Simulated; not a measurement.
**InSiH₂OF: single-point calculation**

System: InSiH₂OF.
Method: B3LYP/def2-SVP, RKS, core potentials def2-SVP.

The geometry was optimised with wB97X-V/def2-SVP.

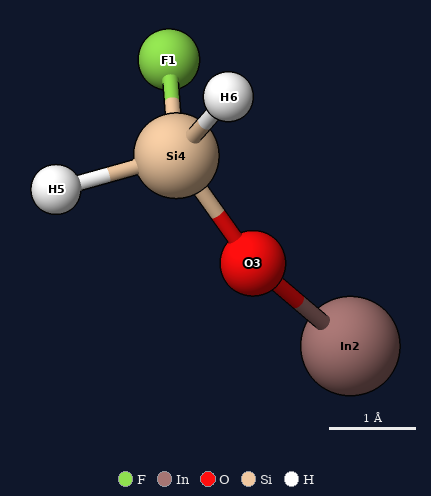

Fig. 1: The structure as given in the input (ball-and-stick view, seen at a tilt; atoms are numbered from 1 in the order of the input). Sticks mark near contacts.

## Input
```yaml
crystal:
  periodic: [false, false, false]
  atoms:
    - {symbol: F, position_ang: [0.891060, -0.094665, 1.291850]}
    - {symbol: In, position_ang: [-1.168507, -2.841415, -0.811640]}
    - {symbol: O, position_ang: [-0.842070, -0.827943, -0.591453]}
    - {symbol: Si, position_ang: [-0.122796, 0.437108, 0.124534]}
    - {symbol: H, position_ang: [0.719519, 1.216179, -0.826062]}
    - {symbol: H, position_ang: [-1.102806, 1.327637, 0.807671]}
basis:
  gaussian:
    orbitals: def2-SVP
hamiltonian:
  xc: {name: B3LYP}
total_charge: 0
```

Run on 1 thread of Arm Neoverse V2, 24 GiB of memory available, shared host.

Launched with:
```bash
dft run in.yaml --threads 1 --pin off --max-ram 3480MiB --events-out events.jsonl --progress --plain --runs-dir runs
```

## What the program printed
```
Functional definition: B3LYP
  name "B3LYP"
  parameter a0 = 0.2
  parameter ax = 0.72
  parameter ac = 0.81
  exchange = (1 - a0 - ax)*slater_x + ax*b88_x + a0*exact_x
  correlation = (1 - ac)*vwn_rpa_c + ac*lyp_c
861 factors; integrals over basis functions are off by at most 1.1e-3 eV
mean field evaluation 1: about -17840.3831 eV, gradient 6.5e1 eV
mean field evaluation 2: about -17729.6290 eV, gradient 1.9e2 eV
mean field evaluation 4: about -17847.4293 eV, gradient 1.9e1 eV
mean field evaluation 8: about -17848.0279 eV, gradient 6.3e-1 eV
mean field evaluation 16: about -17848.0289 eV, gradient 3.5e-5 eV
mean field -17848.02891322 eV, -655.9029647323 hartree, gradient 3.5e-5 eV, S^2 0.000000; 0 other end points of the search recorded, 0 dependent functions left out
reference -17848.02915801 eV, -655.9029737281 hartree; 27, 27 occupied and 55, 55 virtual orbitals, 861 factors
Total energy: -17848.02915801 eV, -655.9029737281 hartree
```

## Key numbers

```csv
quantity,value
outcome,converged
total energy,−655.902974 hartree
basis functions,82
SCF solution under orbital rotations,stable
wall time,2.5 s
peak memory,0.15 GiB
```
